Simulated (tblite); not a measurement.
## Run report: C2H14Si4, geometry relaxation (part 2 of 2)

Continued. System: C2H14Si4, SMILES C[SiH2][SiH2][Si@H](C)[SiH3]. Method: GFN2-xTB geometry optimisation, gas phase (tblite 0.8.0). 

Geometry of the input (Å):
```
C  2.9148  0.3624  1.0379
Si 1.6649  1.6670  0.5889
Si 0.3312  0.9152  -1.1075
Si -0.8043  -0.9470  -0.4147
C  -1.8601  -1.5992  -1.7703
Si -2.1310  -0.3249  1.3608
H  3.5355  0.1061  0.1782
H  2.4284  -0.5463  1.3951
H  3.5734  0.7102  1.8388
H  0.8277  1.9874  1.7861
H  2.3678  2.9036  0.1795
H  1.1436  0.5767  -2.3019
H  -0.6615  1.9684  -1.5014
H  0.1776  -2.0009  0.0098
H  -2.5884  -0.8430  -2.1152
H  -1.2552  -1.8840  -2.6303
H  -2.4179  -2.4810  -1.4606
H  -3.0328  0.7742  0.9535
H  -2.9481  -1.4720  1.8268
H  -1.2708  0.1377  2.4971
```

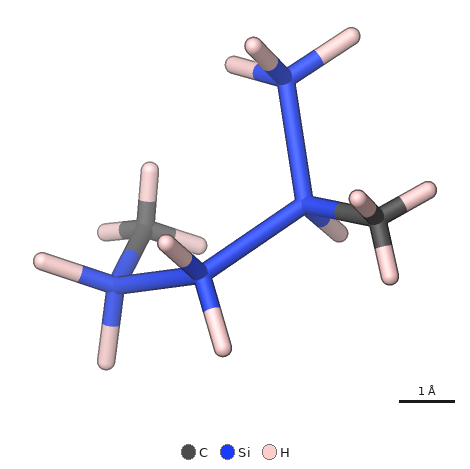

The geometry at step 274 of the log (stick view, seen at an oblique angle).

### Trajectory as extended XYZ, continued
```
20
Properties=species:S:1:pos:R:3:forces:R:3 step=78 energy=-497.55558
C     2.9909    0.4309    1.0874    0.0090  -0.0110   0.0020
Si    1.8105    1.7934    0.4874    0.0070  -0.0040   0.0120
Si    0.3959    0.9108   -1.1196   -0.0030   0.0040   0.0140
Si   -0.8754   -0.9058   -0.3770   -0.0060  -0.0260   0.0130
C    -1.9212   -1.5927   -1.8202   -0.0050  -0.0010  -0.0110
Si   -2.2694   -0.4876    1.4329    0.0060   0.0020  -0.0060
H     3.6456    0.0989    0.2867    0.0080  -0.0060  -0.0080
H     2.4429   -0.4380    1.4415   -0.0190   0.0010   0.0020
H     3.6214    0.7718    1.9028    0.0030   0.0160   0.0020
H     1.0512    2.2612    1.6583    0.0060   0.0060  -0.0070
H     2.6438    2.9336    0.0759   -0.0150  -0.0110  -0.0070
H     1.1406    0.5693   -2.3456    0.0080   0.0020   0.0060
H    -0.5181    1.9676   -1.5884   -0.0050   0.0060  -0.0030
H     0.0442   -2.0164   -0.0244   -0.0110   0.0210  -0.0110
H    -2.6394   -0.8534   -2.1634   -0.0100   0.0120   0.0020
H    -1.2989   -1.8565   -2.6703    0.0140  -0.0070  -0.0030
H    -2.4782   -2.4809   -1.5343    0.0030  -0.0050   0.0070
H    -3.2121    0.5998    1.1508    0.0000  -0.0070   0.0030
H    -3.0848   -1.6274    1.8658    0.0090   0.0130  -0.0040
H    -1.4946   -0.0679    2.6044   -0.0010  -0.0060  -0.0050
20
Properties=species:S:1:pos:R:3:forces:R:3 step=117 energy=-497.55728
C     2.9859    0.4384    1.1274    0.0000   0.0030   0.0040
Si    1.8384    1.7997    0.4635   -0.0030  -0.0100  -0.0170
Si    0.3799    0.9139   -1.1023    0.0070  -0.0020   0.0070
Si   -0.8886   -0.9140   -0.3834   -0.0020   0.0060   0.0040
C    -1.9273   -1.5796   -1.8420    0.0020   0.0010   0.0020
Si   -2.2744   -0.5256    1.4377    0.0070   0.0020  -0.0110
H     3.5965    0.0141    0.3353   -0.0040  -0.0010  -0.0030
H     2.4197   -0.3738    1.5751   -0.0160   0.0010  -0.0050
H     3.6595    0.8234    1.8870    0.0060  -0.0020   0.0040
H     1.1168    2.3644    1.6135   -0.0070   0.0020   0.0120
H     2.7014    2.8839   -0.0274    0.0050   0.0070  -0.0050
H     1.1078    0.5811   -2.3409    0.0040   0.0020  -0.0020
H    -0.5361    1.9788   -1.5510   -0.0010  -0.0030   0.0040
H     0.0354   -2.0247   -0.0509    0.0040  -0.0030  -0.0020
H    -2.6448   -0.8358   -2.1782    0.0000  -0.0030   0.0030
H    -1.2974   -1.8300   -2.6908   -0.0010  -0.0010   0.0000
H    -2.4832   -2.4734   -1.5715   -0.0010   0.0010   0.0000
H    -3.2257    0.5588    1.1772   -0.0030   0.0030   0.0010
H    -3.0797   -1.6726    1.8669    0.0000  -0.0040  -0.0010
H    -1.4892   -0.1164    2.6055    0.0020   0.0010   0.0040
20
Properties=species:S:1:pos:R:3:forces:R:3 step=157 energy=-497.55909
C     2.8743    0.4148    1.1777   -0.0030  -0.0090   0.0030
Si    1.8603    1.8331    0.4227   -0.0100  -0.0050  -0.0040
Si    0.3682    0.9549   -1.1145    0.0040   0.0120  -0.0220
Si   -0.8433   -0.9119   -0.3994    0.0070  -0.0040   0.0020
C    -1.9090   -1.5691   -1.8422    0.0030  -0.0020   0.0120
Si   -2.2097   -0.5698    1.4457   -0.0040   0.0070   0.0010
H     3.3851   -0.1582    0.4080   -0.0050   0.0050   0.0210
H     2.2343   -0.2707    1.7277    0.0070  -0.0040  -0.0130
H     3.6285    0.7812    1.8676   -0.0010   0.0010  -0.0030
H     1.1810    2.5218    1.5300   -0.0020   0.0060   0.0010
H     2.8129    2.8105   -0.1232    0.0100   0.0050   0.0000
H     1.0782    0.6593   -2.3740   -0.0140   0.0040   0.0050
H    -0.5815    2.0067   -1.5246    0.0130  -0.0110   0.0080
H     0.1117   -2.0093   -0.1107   -0.0140   0.0060   0.0030
H    -2.6390   -0.8252   -2.1506    0.0030  -0.0150  -0.0040
H    -1.3005   -1.8089   -2.7097   -0.0040   0.0070   0.0090
H    -2.4526   -2.4682   -1.5639   -0.0060   0.0000  -0.0140
H    -3.1752    0.5056    1.1983   -0.0040   0.0040   0.0060
H    -3.0027   -1.7274    1.8712    0.0140  -0.0020  -0.0060
H    -1.4262   -0.1584    2.6145    0.0060  -0.0050  -0.0050
20
Properties=species:S:1:pos:R:3:forces:R:3 step=196 energy=-497.56570
C     2.5704    0.3911    1.3386   -0.0050  -0.0150  -0.0070
Si    1.9373    1.8461    0.2904    0.0010  -0.0370  -0.0060
Si    0.3256    1.0603   -1.1790   -0.0010  -0.0080   0.0260
Si   -0.7797   -0.8733   -0.4573    0.0010   0.0130  -0.0080
C    -1.8754   -1.5527   -1.8670    0.0020   0.0000   0.0000
Si   -2.0357   -0.6571    1.4847    0.0090  -0.0090  -0.0150
H     2.9554   -0.4078    0.7098    0.0140   0.0170   0.0140
H     1.7784   -0.0337    1.9507   -0.0130   0.0240  -0.0160
H     3.3694    0.6967    2.0077    0.0030  -0.0030  -0.0130
H     1.4409    2.8642    1.2264   -0.0150   0.0140  -0.0080
H     3.1055    2.4534   -0.3650    0.0060   0.0030   0.0120
H     0.9247    0.8707   -2.5139   -0.0130  -0.0100   0.0140
H    -0.6748    2.1136   -1.4336    0.0080   0.0000   0.0100
H     0.2360   -1.9323   -0.2411   -0.0050  -0.0010  -0.0090
H    -2.6607   -0.8480   -2.1271    0.0070   0.0060   0.0060
H    -1.2891   -1.7315   -2.7638   -0.0040   0.0040  -0.0040
H    -2.3539   -2.4906   -1.5983    0.0030  -0.0020   0.0140
H    -3.0609    0.3850    1.3763    0.0050   0.0050  -0.0070
H    -2.7420   -1.8723    1.9024    0.0090   0.0060   0.0060
H    -1.1765   -0.2710    2.6098   -0.0100  -0.0080  -0.0090
20
Properties=species:S:1:pos:R:3:forces:R:3 step=235 energy=-497.57022
C     2.4249    0.4679    1.4661   -0.0050  -0.0040  -0.0040
Si    2.0437    1.8132    0.1782   -0.0030  -0.0060   0.0050
Si    0.3097    1.0839   -1.1752    0.0030  -0.0020   0.0090
Si   -0.7393   -0.8926   -0.4931   -0.0050  -0.0020   0.0020
C    -1.8935   -1.5078   -1.8846    0.0030   0.0040  -0.0020
Si   -1.9465   -0.7730    1.4857   -0.0010   0.0020   0.0040
H     2.7689   -0.4459    0.9888   -0.0040   0.0050   0.0110
H     1.5420    0.2179    2.0495    0.0110   0.0080  -0.0060
H     3.1974    0.7845    2.1605    0.0000  -0.0030  -0.0090
H     1.7291    3.0455    0.9145   -0.0090   0.0060   0.0040
H     3.2969    2.1035   -0.5344    0.0010  -0.0070  -0.0010
H     0.7758    0.9754   -2.5697   -0.0020   0.0010   0.0020
H    -0.7154    2.1408   -1.2659    0.0080   0.0010  -0.0030
H     0.2852   -1.9567   -0.3682    0.0050   0.0010  -0.0020
H    -2.6974   -0.7985   -2.0627   -0.0040  -0.0070   0.0030
H    -1.3528   -1.6258   -2.8191   -0.0020  -0.0080  -0.0030
H    -2.3465   -2.4659   -1.6436   -0.0010   0.0080  -0.0060
H    -2.9930    0.2513    1.4227   -0.0060   0.0040   0.0010
H    -2.6159   -2.0108    1.8956    0.0030  -0.0020  -0.0080
H    -1.0782   -0.3961    2.6058    0.0090   0.0010   0.0040
20
Properties=species:S:1:pos:R:3:forces:R:3 step=274 energy=-497.57183
C     2.3367    0.5616    1.5637    0.0040  -0.0100   0.0030
Si    2.1043    1.7710    0.1161    0.0020  -0.0010   0.0010
Si    0.2984    1.0974   -1.1698   -0.0010   0.0050  -0.0090
Si   -0.7306   -0.9024   -0.5291    0.0030  -0.0080   0.0140
C    -1.9198   -1.4723   -1.9103    0.0030   0.0000   0.0030
Si   -1.8846   -0.8683    1.4851    0.0020   0.0060   0.0000
H     2.5229   -0.4491    1.2106   -0.0070   0.0000  -0.0110
H     1.4552    0.5261    2.1985    0.0020   0.0100  -0.0070
H     3.1783    0.8469    2.1875   -0.0030   0.0040   0.0090
H     1.9452    3.1141    0.6928    0.0020  -0.0020   0.0000
H     3.3791    1.8134   -0.6167   -0.0080   0.0010   0.0000
H     0.6979    1.0506   -2.5888   -0.0040  -0.0030   0.0110
H    -0.7260    2.1596   -1.1699    0.0090  -0.0030   0.0040
H     0.3009   -1.9668   -0.4717    0.0010   0.0070  -0.0010
H    -2.7318   -0.7621   -2.0409    0.0000   0.0000  -0.0040
H    -1.4036   -1.5557   -2.8622   -0.0060  -0.0020  -0.0030
H    -2.3625   -2.4403   -1.6909   -0.0010   0.0000  -0.0040
H    -2.9493    0.1398    1.4903    0.0020   0.0010  -0.0010
H    -2.5241   -2.1324    1.8608    0.0020  -0.0020   0.0000
H    -0.9917   -0.5204    2.5956   -0.0030  -0.0040  -0.0030
20
Properties=species:S:1:pos:R:3:forces:R:3 step=314 energy=-497.57300
C     2.2137    0.7126    1.6617    0.0110   0.0110  -0.0010
Si    2.1858    1.6957    0.0358   -0.0010  -0.0030  -0.0060
Si    0.2834    1.1148   -1.1522    0.0090   0.0010  -0.0030
Si   -0.7116   -0.9171   -0.5648    0.0010  -0.0190  -0.0130
C    -1.9415   -1.4301   -1.9335    0.0030   0.0020   0.0000
Si   -1.8027   -0.9933    1.4819    0.0050  -0.0010  -0.0030
H     2.2020   -0.3579    1.4753   -0.0040  -0.0060   0.0040
H     1.3511    0.9470    2.2788   -0.0190  -0.0060   0.0010
H     3.1005    0.9333    2.2476    0.0120   0.0000   0.0010
H     2.2640    3.1212    0.3858    0.0030   0.0050   0.0040
H     3.4428    1.4020   -0.6693   -0.0100  -0.0010  -0.0050
H     0.5754    1.1563   -2.5966   -0.0010   0.0030   0.0050
H    -0.7316    2.1749   -1.0039    0.0010   0.0090  -0.0010
H     0.3299   -1.9732   -0.5925    0.0000   0.0060   0.0040
H    -2.7579   -0.7166   -2.0083   -0.0010  -0.0080   0.0020
H    -1.4553   -1.4693   -2.9041   -0.0010  -0.0040   0.0030
H    -2.3758   -2.4085   -1.7444    0.0010   0.0090  -0.0030
H    -2.8617    0.0167    1.5725   -0.0010   0.0040   0.0060
H    -2.4369   -2.2766    1.7948   -0.0100  -0.0070   0.0020
H    -0.8785   -0.7213    2.5863    0.0010   0.0040   0.0030
20
Properties=species:S:1:pos:R:3:forces:R:3 step=353 energy=-497.57364
C     2.1697    0.7966    1.7007    0.0010  -0.0010   0.0000
Si    2.2165    1.6441    0.0004    0.0010   0.0030   0.0020
Si    0.2626    1.1322   -1.1332   -0.0010  -0.0030   0.0040
Si   -0.7095   -0.9223   -0.5826   -0.0050   0.0020  -0.0040
C    -1.9448   -1.4249   -1.9500   -0.0010   0.0000  -0.0020
Si   -1.7734   -1.0459    1.4771   -0.0040  -0.0010  -0.0030
H     2.0883   -0.2825    1.5995   -0.0010  -0.0020   0.0010
H     1.3191    1.1338    2.2869   -0.0010   0.0000  -0.0020
H     3.0659    1.0044    2.2772    0.0020   0.0010   0.0000
H     2.4350    3.0790    0.2353   -0.0010   0.0020   0.0000
H     3.4303    1.1760   -0.6852   -0.0020   0.0000  -0.0030
H     0.4969    1.2341   -2.5846   -0.0010   0.0020  -0.0010
H    -0.7378    2.1913   -0.8981    0.0040  -0.0010  -0.0010
H     0.3472   -1.9615   -0.6390    0.0010  -0.0030   0.0030
H    -2.7679   -0.7179   -2.0093    0.0010   0.0000   0.0010
H    -1.4648   -1.4468   -2.9242    0.0010   0.0010   0.0000
H    -2.3705   -2.4091   -1.7731    0.0030  -0.0010   0.0040
H    -2.7975   -0.0066    1.6255    0.0020  -0.0010  -0.0010
H    -2.4459   -2.3194    1.7519   -0.0010   0.0030  -0.0010
H    -0.8246   -0.8440    2.5755    0.0020  -0.0020   0.0020
20
Properties=species:S:1:pos:R:3:forces:R:3 step=392 energy=-497.57421
C     2.1903    0.7500    1.6684    0.0010   0.0020  -0.0020
Si    2.1984    1.6694    0.0052    0.0020   0.0050  -0.0060
Si    0.2492    1.1449   -1.1318    0.0000  -0.0070   0.0030
Si   -0.7099   -0.9120   -0.5663   -0.0030   0.0020  -0.0040
C    -1.9108   -1.4695   -1.9433    0.0030   0.0020   0.0020
Si   -1.8043   -0.9953    1.4795    0.0050  -0.0020   0.0050
H     2.1606   -0.3265    1.5222   -0.0020  -0.0020   0.0020
H     1.3240    1.0216    2.2655   -0.0020   0.0010   0.0000
H     3.0751    0.9765    2.2553    0.0040  -0.0030   0.0030
H     2.3730    3.0995    0.2994   -0.0030  -0.0020  -0.0010
H     3.4213    1.2709   -0.7081   -0.0030   0.0000   0.0000
H     0.4785    1.2485   -2.5838    0.0020  -0.0020   0.0010
H    -0.7546    2.1995   -0.8947   -0.0050   0.0030  -0.0010
H     0.3607   -1.9385   -0.5792    0.0040  -0.0020   0.0030
H    -2.7546   -0.7895   -2.0249    0.0050  -0.0020   0.0020
H    -1.4161   -1.4913   -2.9102   -0.0020   0.0010   0.0030
H    -2.3073   -2.4641   -1.7562   -0.0010   0.0070  -0.0010
H    -2.7288    0.1311    1.6444   -0.0010   0.0030  -0.0020
H    -2.5955   -2.2063    1.7169    0.0000  -0.0010  -0.0030
H    -0.8544   -0.9080    2.5926   -0.0020  -0.0030  -0.0060
20
Properties=species:S:1:pos:R:3:forces:R:3 step=432 energy=-497.57455
C     2.1919    0.7626    1.6636    0.0010   0.0000   0.0020
Si    2.1960    1.6758   -0.0033    0.0000  -0.0010   0.0020
Si    0.2422    1.1425   -1.1267   -0.0030  -0.0010  -0.0010
Si   -0.7050   -0.9179   -0.5562    0.0000   0.0030   0.0000
C    -1.8963   -1.4756   -1.9408    0.0000  -0.0020   0.0000
Si   -1.8114   -1.0014    1.4828   -0.0020   0.0010  -0.0030
H     2.1378   -0.3136    1.5220   -0.0010   0.0000   0.0000
H     1.3390    1.0540    2.2707   -0.0010   0.0000  -0.0010
H     3.0888    0.9720    2.2386    0.0010   0.0020   0.0010
H     2.3722    3.1071    0.2831   -0.0010   0.0000   0.0000
H     3.4151    1.2721   -0.7197    0.0000   0.0010  -0.0010
H     0.4619    1.2442   -2.5802    0.0030  -0.0010  -0.0020
H    -0.7664    2.1923   -0.8865    0.0000   0.0010   0.0000
H     0.3696   -1.9404   -0.5605    0.0000   0.0000  -0.0020
H    -2.7364   -0.7921   -2.0305    0.0010   0.0000   0.0020
H    -1.3943   -1.5015   -2.9036    0.0010   0.0010  -0.0010
H    -2.2987   -2.4678   -1.7549   -0.0030  -0.0010   0.0010
H    -2.6588    0.1797    1.6789    0.0000  -0.0010   0.0030
H    -2.6847   -2.1639    1.6701    0.0000   0.0020   0.0000
H    -0.8678   -1.0176    2.6040    0.0010  -0.0010  -0.0030
```

### Results in brief

| quantity | value |
| --- | --- |
| outcome | converged |
| total energy | −497.5745 eV |
| wall time | 4 s |
| peak memory | 0.19 GiB |

Hardware used: one thread of Arm Neoverse V1. The host was shared with other jobs.
